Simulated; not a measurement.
# KBr (model cell, started as zinc blende): phonons and vibrational spectra, part 2 of 2

Aim: the phonons of KBr (model cell, started as zinc blende) at a cell relaxed beforehand at this level. After the zone centre comes a 4×4×4 q mesh on a 8×8×8 k mesh.

DFT PBEsol, scalar-relativistic, plane waves, PAW.

So far. Step 2 (Modes at Γ): Before it was imposed, the acoustic sum rule was missed by 6.0e-5 eV/Å² and the charge sum rule by 3.0e-5 e. Small misses are needed for a sound result but don't prove that mesh and cutoff are converged. The lowest optical mode is real, 119 cm⁻¹.

The structure was built from a prototype and need not be the compound's stable phase.

### Step 3. The dispersion

Stability and thermal properties need the whole zone. Linear response on a 4×4×4 q mesh gives force constants as far as a supercell of that size would, and the tensors from the zone-centre run are typed in so that the long-range dipole term is interpolated apart.

input.yaml reads:

```yaml
crystal:
  lattice:
    - [0.0, 3.6552659044, 3.6552659044]
    - [3.6552659044, 0.0, 3.6552659044]
    - [3.6552659044, 3.6552659044, 0.0]
  atoms:
    - { symbol: K, position: [0.0, 0.0, 0.0] }
    - { symbol: Br, position: [0.25, 0.25, 0.25] }
kpoints:
  mp_grid: { grid: [8, 8, 8] }
hamiltonian:
  xc: pbesol
scf:
  occupations: { method: fixed }
output:
  eigenvalues: true
phonons:
  method: dfpt
  qmesh: [4, 4, 4]
  temperatures: { t_max: 1000, t_step: 50 }
  qpath:
    path:
      - [[0.0, 0.0, 0.0], [-0.5, -0.5, 0.0], [-0.375, -0.375, 0.25]]
      - [[-0.375, 0.0, 0.375], [0.0, 0.0, 0.0], [0.0, 0.0, 0.5], [-0.5, -0.25, 0.25], [-0.5, -0.5, 0.0]]
    npoints: 10
  non_analytic_term:
    high_frequency_dielectric_tensor: [[2.0803, 0.0, 0.0], [0.0, 2.0803, 0.0], [0.0, 0.0, 2.0803]]
    born_effective_charges:
      - { species: K, tensor: [[1.0317, 0.0, 0.0], [0.0, 1.0317, 0.0], [0.0, 0.0, 1.0317]] }
      - { species: Br, tensor: [[-1.0317, 0.0, 0.0], [0.0, -1.0317, 0.0], [0.0, 0.0, -1.0317]] }
    source: "zone-centre run at this cell"
```

Started as:

```console
$ dft run input.yaml --threads 4 --pin off --max-ram 7168MiB --backend cpu --events-out ev --progress --plain --runs-dir out
```

Numbers of over 12 decimals in the logs are rounded to 6 here.

The log of the run:

```text
Warning: phonons: the dynamical matrix that this run interpolates holds no multipole term above the dipole-dipole one, and a site of this crystal is no centre of inversion, so its interpolated transverse optical and acoustic branches and sound speeds can stay off near Gamma, and the density of states and the thermodynamics with them. What a run solves at a wave vector of phonons.qpoints, Gamma apart, where the deck admits one, is free of this, and under fd what a larger phonons.supercell samples
[...]
Crystal: 2 atoms, lattice volume = 97.676 Å³
Basis set: ecut = 420 eV, 1917 PW (Γ), exchange–correlation on 72×72×72 points (8 copies of the dense FFT grid, shifted against one another)
Bands: 12, of which v1, the nominal top of the filled ones, is band 8 counted from 1 (7 counted from 0)
Symmetry: 24 space group operations
k-points: 29 of 512 (time reversal used)
[...]
SCF iter   1: F=—  HF=-4255.753286 eV  |F-HF|=—  |Δ(HF+E_count)|=         —  Δρ=1.32e-3  dr2=9.93e-4  ethr=1.77e-3  ⟨swp⟩=5.0  Hψ=1904  notcnv=0  defer=53
[...]
SCF iter   8: F=-4255.752851 eV  HF=-4255.752851 eV  |F-HF|=9.09e-13  |Δ(HF+E_count)|=  2.91e-11  Δρ=1.52e-8  dr2=2.68e-13  ethr=1.00e-12  ⟨swp⟩=9.5  Hψ=2443  notcnv=0
SCF 1 converged in 8 iterations: F = -4255.752851 eV  dr2 = 2.68e-13
[...]
NSCF: frozen V_eff on 29 k-points
[...]
DFPT response loops at q = (0, 0, 0) (fractional): preconditioner auto → none (the input reference at scf.mixing.eps_inf says where Resta's filter doesn't serve); β = 0.50; Broyden in place of MSR1
[...]
SCF converged after 8 iterations
Free energy (F): -4255.752851 eV
[...]
Internal energy: -4255.752851 eV  (E = F + TS)
E sigma→0 (E₀):  -4255.752851 eV
Fermi energy:    -1.064508 eV
[...]
--- Band table (eV; the first three rows and the last of 29) ---
  k-point 0: bands = [... 4 lower, -12.2016, -1.0849, -1.0849, -1.0849, 3.2706, 7.5783, 7.5783, 8.5980]
  k-point 1: bands = [... 4 lower, -12.1638, -1.1577, -1.0819, -1.0819, 3.5278, 7.4065, 7.4065, 8.4226]
  k-point 2: bands = [... 4 lower, -12.0839, -1.3073, -1.0751, -1.0751, 4.1737, 7.2204, 7.2204, 7.6536]
  k-point 28: bands = [... 4 lower, -11.9124, -1.3390, -1.2743, -1.0854, 5.3275, 6.1595, 7.8322, 7.9096]
--- Phonons (Γ-DFPT): 2 representative perturbations + reference (Σ response iterations 6) ---
  ASR residual: 4.020e-5 → 0.000e0 eV/Å²; symmetrization residual: 3.806e-7 eV/Å²
  ASR residual per site (eV/Å²): 2.32e-5 4.02e-5
  Γ frequencies (cm⁻¹): 0.00 0.00 0.00 119.24 119.24 119.24
--- Phonons (arbitrary-q DFPT): 8 irreducible q on the 4×4×4 mesh ---
  q = [0.0000, 0.0000, 0.0000] (star 1, of the zone-centre solve; hermiticity 5.55e-7, symmetrization 1.44e-13): -0.00 -0.00 0.00 119.24 119.24 119.24
  q = [0.0000, 0.0000, 0.2500] (star 8, 2 solved perturbations on 288 of 512 k-point pairs; hermiticity 3.13e-6, symmetrization 5.37e-13): 12.05 12.05 51.35 119.30 119.30 145.08
[...]
q = [0.0000, 0.2500, 0.2500] (star 6, 4 solved perturbations in 528 linear systems a pass and spin channel, the states on 164 of 512 k-point pairs; hermiticity 3.02e-6, symmetrization 2.23e-13): 22.45 22.45 50.74 119.55 119.55 144.79
[...]
sum rule: each row above includes the acoustic sum rule's correction from the zone centre's row sums; it moved no ω² by more than (0.40 cm⁻¹)²
  mesh force constants: q→R imaginary residual 2.01e-18; ASR residual 4.020e-5 → 0.000e0 eV/Å²; symmetrization residual 1.110e-15 eV/Å²
  interpolated dispersion: 63 rows × 6 modes
  density of states and harmonic sums: on the 16×16×16 q-mesh, interpolated from the force constants of a 4×4×4 supercell (with the dipole–dipole term of supplied tensors)
  largest difference from the sums on the solved wave vectors: F 1.22e-2 eV, S 1.62e-5 and C_V 3.97e-6 eV/K
  zero-point energy: 0.030963 eV/cell   skipped modes (ω ≤ 0): 3   left out of the sums: 1.22e-4 of the cell's modes: C_V's classical limit lies that fraction below 3 k_B per atom; for a crystal, a wire or a layer, F and S can be off by more, and a phonons.interpolated_qmesh denser along its periods is the remedy for the sampling
```

It took 1.9 min on 4 threads of Intel Xeon Platinum 8259CL at 2.50GHz (Skylake/Cascade Lake), shared host; peak memory 1.7 GiB.

This step gave:

```
sum-rule residual before enforcement                       : 4.02e-5 eV/Å²
lowest frequency on the path                               : 0 cm⁻¹
highest frequency on the path or at a solved wavevector    : 155 cm⁻¹
mean frequency                                             : 83.3 cm⁻¹
Debye temperature (second moment)                          : 175 K
logarithmic mean frequency                                 : 67.5 cm⁻¹
lowest mode on the q mesh (acoustic modes at Γ apart)      : 12.05 cm⁻¹
zero-point energy per atom                                 : 15.48 meV
heat capacity at 300 K                                     : 24.52 J/(mol atoms K)
vibrational entropy at 300 K                               : 53.29 J/(mol atoms K)
edges of the widest gap between branches, on path and mesh : 83.9, 116.2 cm⁻¹
```

Frequencies (cm⁻¹) solved at each irreducible wavevector; negative means imaginary. Frequencies by wavevector, by row:

```tsv
q in reciprocal lattice units	star	mode 1	mode 2	mode 3	mode 4	mode 5	mode 6
0 0 0	1	0	0	0	119.2	119.2	119.2
0 0 0.25	8	12.1	12.1	51.4	119.3	119.3	145.1
0 0 -0.5	4	17	17	83.2	119.4	119.4	128
0 0.25 0.25	6	22.4	22.4	50.7	119.5	119.5	144.8
0 0.25 -0.5	24	26.4	42.6	76	119.5	120.3	126.9
0 0.25 -0.25	12	18.6	44.8	67	119.2	121.6	130.3
0 -0.5 -0.5	3	33	33	83.9	119.5	119.5	126.5
0.25 -0.5 -0.25	6	44	45.5	79.5	116.2	119.4	123.4
```

Interpolated from a 4×4×4 q mesh, with the LO-TO term (at Γ the limit along the path; where Γ stands inside the path, tables give the limit on arrival). Phonon branches along the path, in cm⁻¹:

```tsv
point	branch 1	branch 2	branch 3	branch 4	branch 5	branch 6
Γ	0	0	0	119	119	155
X	33	33	84	120	120	126
U	28	51	80	118	120	124
jump to K	28	51	80	118	120	124
Γ	0	0	0	119	119	155
L	17	17	83	119	119	128
W	44	46	80	116	119	123
X	33	33	84	120	120	126
```

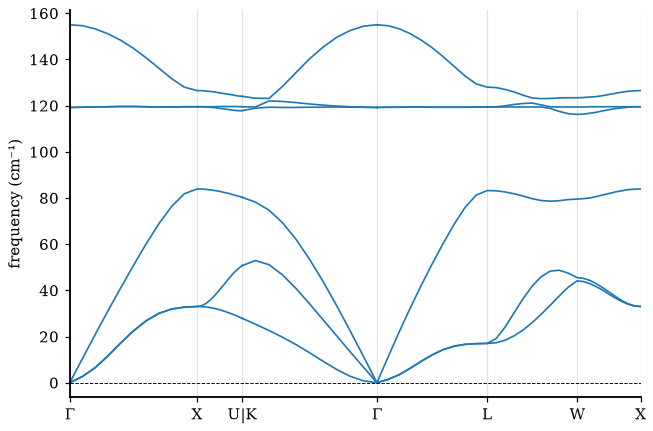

Phonon branches along the path.

The phonon density of states has structure finer than the step of the table below, so its rows give means over 10 cm⁻¹, whole bins alone (the curve runs from 1 to 155 cm⁻¹). Peaks (cm⁻¹: height): 79.0: 0.106, 119.0: 0.711.

Tetrahedra on a 16×16×16 mesh, mean over bins of 2 cm-1. Interpolated from a 4×4×4 q mesh. Phonon density of states against wavenumber; means over each step:

```tsv
wavenumber (cm⁻¹)	phonon density of states (1/cm⁻¹/cell)
10	0.0149
20	0.0564
30	0.0671
40	0.0454
50	0.0299
60	0.0126
70	0.0248
80	0.0476
90	0
100	0
110	0
120	0.225
130	0.0458
140	0.0201
150	0.00914
```

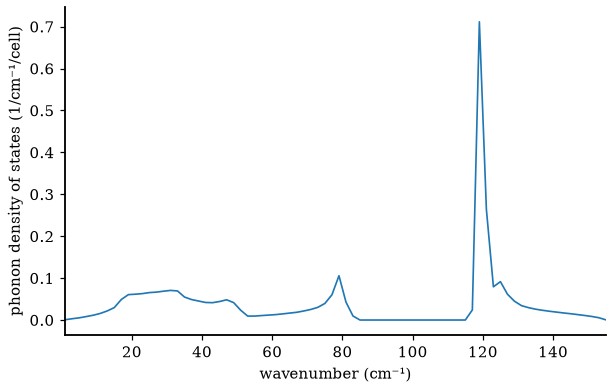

Phonon density of states, plotted against wavenumber.

The partial phonon density of states has structure finer than the step of the table below, so its rows give means over 10 cm⁻¹, whole bins alone (the curve runs from -10 to 169 cm⁻¹). Peaks (cm⁻¹: height): Br 30.4: 0.0493, 78.7: 0.0663, 120.3: 0.105; K 120.3: 0.267.

Phonopy on the run's constants, 13x13x13 mesh, Gaussian sigma 2.0 cm-1. Interpolated from a 4×4×4 q mesh. The partial phonon density of states by wavenumber; means over each step; values in 1/cm⁻¹/cell:

```tsv
wavenumber (cm⁻¹)	Br	K
0	0.00138	6.7e-4
10	0.0108	0.00513
20	0.0380	0.0174
30	0.0457	0.0197
40	0.0328	0.0130
50	0.0224	0.00792
60	0.0100	0.00300
70	0.0216	0.00395
80	0.0430	0.00274
90	7.2e-4	1.9e-5
100	0	0
110	8.7e-4	0.00290
120	0.0587	0.161
130	0.00653	0.0405
140	0.00462	0.0154
150	0.00271	0.00654
160	1.1e-4	2.3e-4
```

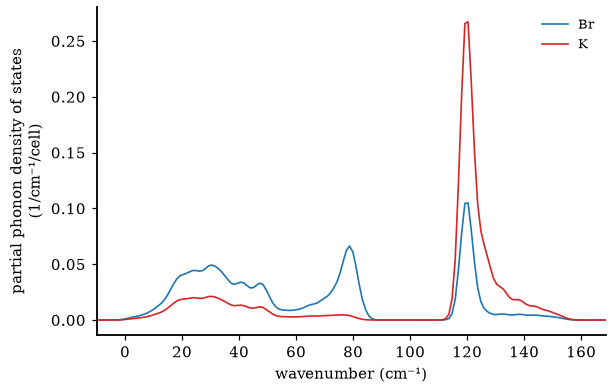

Partial phonon density of states, plotted against wavenumber.

Second derivatives of the energy by pair, one row for each kind of neighbour of each atom listed. Each entry sums the pair over the periodic images of the supercell that the q mesh stands for, and in a polar crystal it holds the long-range dipole part too. Force constants by pair, by row:

```tsv
atom	neighbour	distance (Å)	third of the trace (eV/Å²)	along the pair's line (eV/Å²)
K1	itself	0	1.719	–
K1	Br	3.166	-0.4113	-0.9918
K1	K	5.169	-0.0084	-0.1331
K1	Br	6.062	-2.00e-4	0.0639
K1	K	7.311	-0.002	-0.0332
Br2	itself	0	1.662	–
Br2	K	3.166	-0.4113	-0.9918
Br2	Br	5.169	-0.0048	-0.1143
Br2	K	6.062	-2.00e-4	0.0639
Br2	Br	7.311	-0.002	-0.0325
```

Harmonic thermodynamic functions per atom, from the density of states. Interpolated from a 4×4×4 q mesh. Thermodynamic functions, by row:

```tsv
T (K)	F_vib (meV/atom)	S (J/mol-atom/K)	C_V (J/mol-atom/K)
0	15.48	0	0
50	12.19	14.33	15.56
100	1.15	27.45	21.63
200	-36.39	43.44	24.02
300	-86.85	53.29	24.52
400	-145.9	60.38	24.7
500	-211.5	65.9	24.79
600	-282.2	70.42	24.84
700	-357.2	74.25	24.86
800	-435.9	77.57	24.88
900	-517.9	80.51	24.89
1000	-602.7	83.13	24.9
```

Harmonic mean-square displacement, third of the trace. Interpolated from a 4×4×4 q mesh. Mean square displacements, by row:

```tsv
T (K)	K1 U_eq (Å²)	Br2 U_eq (Å²)
0	0.00671	0.00544
100	0.04356	0.04356
300	0.128	0.1293
600	0.2556	0.2584
```

Symmetry leaves 8 wavevectors to solve. The lowest mode among them, the acoustic zeros apart, lies at q = (0, 0, 0.25) and is real, 12.1 cm⁻¹.

### Step 4. Isotope substitution, element Br, natural mass 79.904 amu

An isotope changes the mass and not the force constants, so no new electronic calculation is needed; the shifts show which modes move this element.

The same force constants with the mass of Br changed from 79.904 to 80.916 u (phonopy, no LO-TO term). Both lists are sorted by frequency; levels can cross, so a row need not hold one and the same mode. Modes under 3 cm⁻¹ are left out. Isotope shifts, by row:

```tsv
q	rank	natural mass (cm⁻¹)	changed mass (cm⁻¹)
0 0 0	4	119.2	119
0 0 0	5	119.2	119
0 0 0	6	119.2	119
0 0 0.25	1	12.05	12
0 0 0.25	2	12.05	12
0 0 0.25	3	51.35	51.11
0 0 0.25	4	119.3	119.1
0 0 0.25	5	119.3	119.1
0 0 0.25	6	145.1	144.8
0 0 -0.5	1	16.97	16.89
0 0 -0.5	2	16.97	16.89
0 0 -0.5	3	83.25	82.74
0 0 -0.5	4	119.4	119.2
0 0 -0.5	5	119.4	119.2
0 0 -0.5	6	128	128
0 0.25 0.25	1	22.45	22.35
0 0.25 0.25	2	22.45	22.35
0 0.25 0.25	3	50.74	50.51
0 0.25 0.25	4	119.5	119.3
0 0.25 0.25	5	119.5	119.3
0 0.25 0.25	6	144.8	144.6
```

A mode of this element alone would shift by -0.63 %. The highest zone-centre frequency without the field goes from 119.2 to 119.0 cm⁻¹ (-0.2 %). The product of the frequency ratios over all optical modes at Γ is 0.994; the product rule, (m/m′)^(3k/2) (M′/M)^(3/2) with k = 1 such atoms and M the mass of the cell, gives 0.994.

### Step 5. Another isotope, element K, natural mass 39.0983 amu

The same for K, from 39.10 to 40.96 u.

A mode of this element alone would shift by -2.30 %. The highest zone-centre frequency without the field goes from 119.2 to 117.4 cm⁻¹ (-1.5 %). The product of the frequency ratios over all optical modes at Γ is 0.954; the product rule, (m/m′)^(3k/2) (M′/M)^(3/2) with k = 1 such atoms and M the mass of the cell, gives 0.955.

### Step 6. Summary of results

| Quantity | Value |
| --- | --- |
| space group (within 0.01 Å) | F-43m |
| volume per atom | 48.8 Å³ |
| gap on the k-mesh | 4.34 eV |
| highest optical mode at the zone centre (no LO-TO term) | 119 cm⁻¹ |
| top of the zone-centre spectrum with the field | 155 cm⁻¹ |
| lowest optical zone-centre mode | 119 cm⁻¹ |
| mean high-frequency dielectric constant | 2.08 |
| mean static dielectric constant | 3.52 |
| largest Born charge (third of the trace) | 1.03 e |
| lowest mode on the q mesh (acoustic modes at Γ apart) | 12.1 cm⁻¹ |
| highest frequency on the path or at a solved wavevector | 155 cm⁻¹ |
| zero-point energy per atom | 15.5 meV |
| heat capacity at 300 K | 24.5 J/(mol atoms K) |
| vibrational entropy at 300 K | 53.3 J/(mol atoms K) |
| Debye temperature (second moment) | 175 K |
| imaginary modes on the 4×4×4 q mesh | none |

**Reading.** The structure is a minimum as far as tested: no mode is imaginary at the 8 irreducible wavevectors of the 4×4×4 mesh, and the softest away from the acoustic zeros lies at 12 cm⁻¹. Without the field, the optical modes at Γ form one degenerate level at 119 cm⁻¹. The highest mode in this list at Γ, 119.2 cm⁻¹, has its largest share on K (67 % of the kinetic energy). With the macroscopic field of the longitudinal modes the top of the zone-centre spectrum lies at 155 cm⁻¹, against 119 cm⁻¹ without it. Lattice motion raises the mean dielectric constant from 2.080 to 3.517. The strongest infrared line is at 119 cm⁻¹. Averaged over orientations, the strongest Raman line at 532 nm and 300 K is at 119 cm⁻¹, among the modes without the field; their longitudinal partners can be Raman active too. On the path and the mesh, the widest gap between branches runs from 84 to 116 cm⁻¹. The program warns that the interpolation holds no quadrupole term, so branches close to Γ can be off in this crystal. The starting cell was built on a prototype and not taken from a measurement, so the phase need not exist. These are harmonic frequencies at zero temperature: anharmonic shifts, linewidths and thermal expansion are left out.

[Logs are printed without paths, hosts, clocks, repeated set-up lines and the standing remarks that a program may print on its own settings, such as how far it seeks lower states.]

[Hosts, paths, dates, database ids (printed as entryN), source tags and the programs' standing remarks are cut or masked in the printed files.]
